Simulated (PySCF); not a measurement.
# Two runs on C₂H₄O₂Si

System: C₂H₄O₂Si.
Method of the first run: TDDFT PBE0/def2-TZVP, vertical, gas phase, core orbitals frozen in the response (PySCF 2.14.0).

The geometry comes from this level: PBE0-D3(BJ)/def2-SVP. Text and figures count atoms from 1; the logs count them from 0 in places.

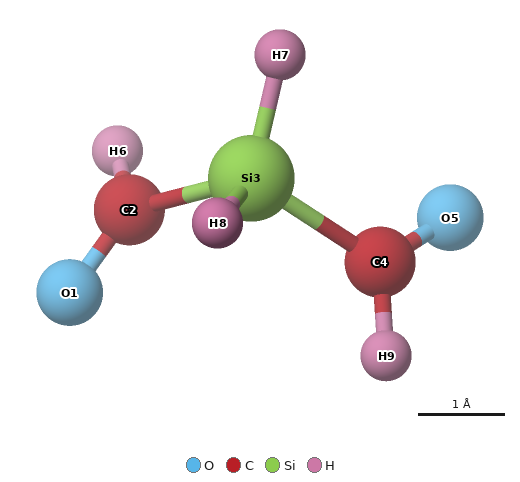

**Figure 1.** The structure as given in the input (ball-and-stick view, seen at a tilt; atoms are numbered from 1 in the order of the input).

### Input file, the first run
```
{"job": {"kind": "uv", "xc": "PBE0", "basis": "def2-TZVP"}, "charge": 0, "multiplicity": 1}
O     -1.951164    -1.052633     0.875264
C     -1.480620    -0.540511    -0.108291
Si    -0.059945     0.769847     0.026968
C      1.563713    -0.284606     0.061265
O      2.201317    -0.496827    -0.937605
H     -1.831132    -0.849081    -1.132355
H     -0.031010     1.658731    -1.168251
H     -0.231572     1.516621     1.305193
H      1.878835    -0.736170     1.043308
```

The first line tells a small driver script what to run in PySCF; the rest is the geometry in Å.

Command:
```bash
OMP_NUM_THREADS=1 python <driver script> task.json out
```

Hardware: 1 CPU thread, shared host.

### Output (the first run)
```
coarse grid: 8448 points
cycle   1  E = -518.0247312537  dE =  5.856e-01  |g| = 1.008e+00  |ddm| = 2.400e+00
cycle   2  E = -517.0996379958  dE =  9.251e-01  |g| = 2.373e+00  |ddm| = 2.353e+00
cycle   3  E = -518.2261759389  dE = -1.127e+00  |g| = 5.628e-02  |ddm| = 1.838e+00
cycle   4  E = -518.2266988834  dE = -5.229e-04  |g| = 3.921e-02  |ddm| = 9.092e-02
cycle   5  E = -518.2270510410  dE = -3.522e-04  |g| = 1.062e-02  |ddm| = 3.348e-02
cycle   6  E = -518.2270753255  dE = -2.428e-05  |g| = 3.581e-03  |ddm| = 1.070e-02
cycle   7  E = -518.2270769655  dE = -1.640e-06  |g| = 2.245e-03  |ddm| = 2.998e-03
final grid: 78248 points
cycle   8  E = -518.2233892041  dE =  3.039e-06  |g| = 1.379e-02  |ddm| = 2.267e-02
cycle   9  E = -518.2232649244  dE =  1.243e-04  |g| = 2.935e-02  |ddm| = 1.970e-02
cycle  10  E = -518.2234227193  dE = -1.578e-04  |g| = 9.934e-04  |ddm| = 1.448e-02
cycle  11  E = -518.2234229322  dE = -2.129e-07  |g| = 1.850e-04  |ddm| = 9.056e-04
cycle  12  E = -518.2234229401  dE = -7.934e-09  |g| = 3.824e-05  |ddm| = 1.490e-04
cycle  13  E = -518.2234229404  dE = -2.910e-10  |g| = 2.290e-05  |ddm| = 4.064e-05
converged SCF energy = -518.2234229404

Static polarisability (au): isotropic 57.949, principal 50.394 54.898 68.555

Singlet excitations
state   eV       nm        f      main configurations
  1   2.9489    420.4   0.00913   H->L 0.84, H-1->L+1 0.15
  2   3.2712    379.0   0.00208   H-1->L 0.64, H->L+1 0.34
  3   4.3498    285.0   0.00423   H->L+1 0.65, H-1->L 0.35
  4   5.0679    244.6   0.13690   H-1->L+1 0.83, H->L 0.15
  5   6.6072    187.7   0.02013   H->L+2 0.84, H->L+4 0.10
  6   6.7105    184.8   0.00699   H->L+4 0.74, H->L+2 0.13
  7   6.7291    184.3   0.00953   H-2->L 0.90
  8   6.8090    182.1   0.04530   H->L+3 0.83
  9   7.2700    170.5   0.06503   H-1->L+3 0.45, H-1->L+2 0.40
 10   7.3218    169.3   0.05311   H-1->L+3 0.47, H-1->L+2 0.45

Triplet excitations (Tamm-Dancoff, eV): 2.2202 2.5546 4.1203 4.4462
```

The input of the second run differs as follows (lines with − go, lines with + come):
```diff
-"basis": "def2-TZVP"
+"basis": "def2-TZVPD"
```

What does this change do to the results?

The total energy of the second run is 1.1 kcal/mol lower, which measures the change of settings and not a stability. The LUMO goes from −2.39 to −2.45 eV. The dipole moment goes from 1.42 to 1.45 D. The strongest computed line goes from 5.07 to 5.00 eV (the strongest in each run, whichever transition that is). The number of SCF iterations is the same. The basis functions go from 185 to 233.

### Output (the second run)
```
coarse grid: 8448 points
cycle   1  E = -518.0267492800  dE =  5.861e-01  |g| = 1.007e+00  |ddm| = 2.334e+00
cycle   2  E = -517.0890811549  dE =  9.377e-01  |g| = 2.384e+00  |ddm| = 1.655e+00
cycle   3  E = -518.2279885814  dE = -1.139e+00  |g| = 5.369e-02  |ddm| = 1.192e+00
cycle   4  E = -518.2284812894  dE = -4.927e-04  |g| = 3.660e-02  |ddm| = 7.498e-02
cycle   5  E = -518.2287852577  dE = -3.040e-04  |g| = 1.044e-02  |ddm| = 2.899e-02
cycle   6  E = -518.2288090401  dE = -2.378e-05  |g| = 3.336e-03  |ddm| = 8.307e-03
cycle   7  E = -518.2288103729  dE = -1.333e-06  |g| = 2.247e-03  |ddm| = 2.555e-03
final grid: 78248 points
cycle   8  E = -518.2251262210  dE =  1.955e-06  |g| = 1.371e-02  |ddm| = 6.422e-02
cycle   9  E = -518.2250026113  dE =  1.236e-04  |g| = 2.926e-02  |ddm| = 1.804e-02
cycle  10  E = -518.2251592752  dE = -1.567e-04  |g| = 9.831e-04  |ddm| = 1.272e-02
cycle  11  E = -518.2251594834  dE = -2.081e-07  |g| = 1.868e-04  |ddm| = 8.187e-04
cycle  12  E = -518.2251594915  dE = -8.158e-09  |g| = 3.579e-05  |ddm| = 1.662e-04
cycle  13  E = -518.2251594918  dE = -3.083e-10  |g| = 1.720e-05  |ddm| = 4.089e-05
converged SCF energy = -518.2251594918

Static polarisability (au): isotropic 61.881, principal 54.428 58.031 73.185

Singlet excitations
state   eV       nm        f      main configurations
  1   2.9363    422.2   0.00853   H->L 0.84, H-1->L+1 0.15
  2   3.2560    380.8   0.00182   H-1->L 0.62, H->L+1 0.35
  3   4.3043    288.0   0.00342   H->L+1 0.63, H-1->L 0.36
  4   4.9959    248.2   0.12811   H-1->L+1 0.82, H->L 0.15
  5   6.3494    195.3   0.01395   H->L+2 0.88
  6   6.4644    191.8   0.00933   H->L+4 0.52, H->L+5 0.39
  7   6.5104    190.4   0.02749   H->L+5 0.51, H->L+4 0.42
  8   6.6678    185.9   0.00810   H-2->L 0.49, H->L+3 0.31
  9   6.7134    184.7   0.03772   H-2->L 0.45, H->L+3 0.40
 10   6.9477    178.5   0.05461   H->L+6 0.42, H-1->L+2 0.18, H->L+3 0.17

Triplet excitations (Tamm-Dancoff, eV): 2.2148 2.5462 4.0865 4.4093
```

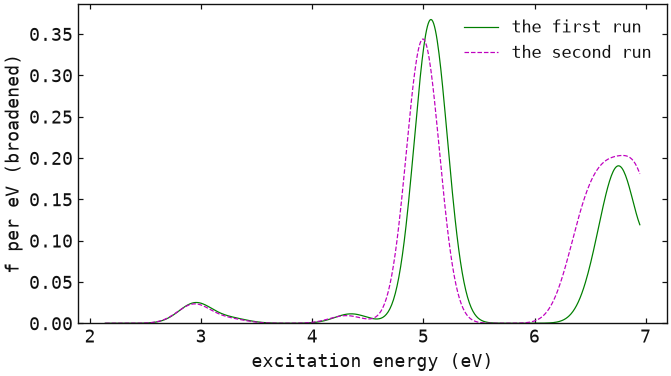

**Figure 2.** Absorption of the two runs from their computed states, each broadened by a Gaussian of 0.35 eV full width; the range ends where the shorter list of states ends.

### The two runs side by side

| quantity | the first run | the second run |
| --- | --- | --- |
| outcome | converged | converged |
| total energy (hartree) | −518.223423 | −518.225159 |
| HOMO (eV) | −7.13 | −7.17 |
| LUMO (eV) | −2.39 | −2.45 |
| dipole moment (D) | 1.42 | 1.45 |
| lowest excitation (eV) | 2.95 | 2.94 |
| SCF iterations | 13 | 13 |
| strongest computed line (eV) | 5.07 | 5.00 |
| basis functions | 185 | 233 |
| wall time (shared host) | 16 s | 25 s |

Hardware used for the timed runs behind this: one thread of Arm Neoverse V2. The machines were shared with other jobs.
